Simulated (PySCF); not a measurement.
```xyz
12

C    -1.9817   -0.2894    0.5788
C    -1.1553    0.2398   -0.3048
C     0.3000    0.0880   -0.2339
C     1.1160   -0.9383   -0.7768
N     2.3741   -0.7354   -0.5112
O     2.4612    0.4070    0.2039
C     1.2254    0.9007    0.3708
Cl    1.0457    2.3403    1.2420
H    -1.6222   -0.8622    1.4174
H    -3.0478   -0.1682    0.4988
H    -1.5241    0.8139   -1.1452
H     0.8088   -1.7961   -1.3396
```

Geometry: GFN2-xTB.

These are results of PBE0/pcSseg-1, SCF density, gas phase, non-relativistic (PySCF), not measurements.

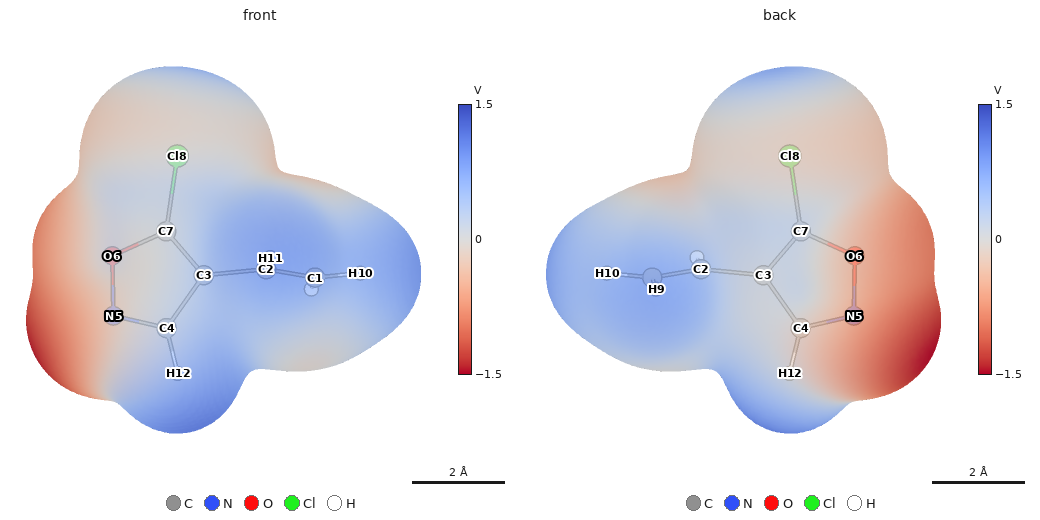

C$_{5}$H$_{4}$ClNO (SMILES C=Cc1cnoc1Cl). The electrostatic potential painted on the density surface at 0.001 e/bohr³, seen from the front and from behind; red is negative and blue positive.

Where is the surface potential most negative and most positive?

Answer. The most negative region (about −1.5 V) lies over N5, the most positive (about +1.1 V) over H12. Cl8 shows a σ-hole: about +0.7 V at the tip opposite its bond, against about −0.2 V on its flanks. N5 is a likely acceptor of a hydrogen bond.

Cost: the PBE0/pcSseg-1 NMR shielding run behind this (12 atoms in its input) needed 56 s of wall time on one thread of Intel Xeon at 2.7 GHz, with a peak memory of 0.76 GiB. The host was shared, so the time is rough.
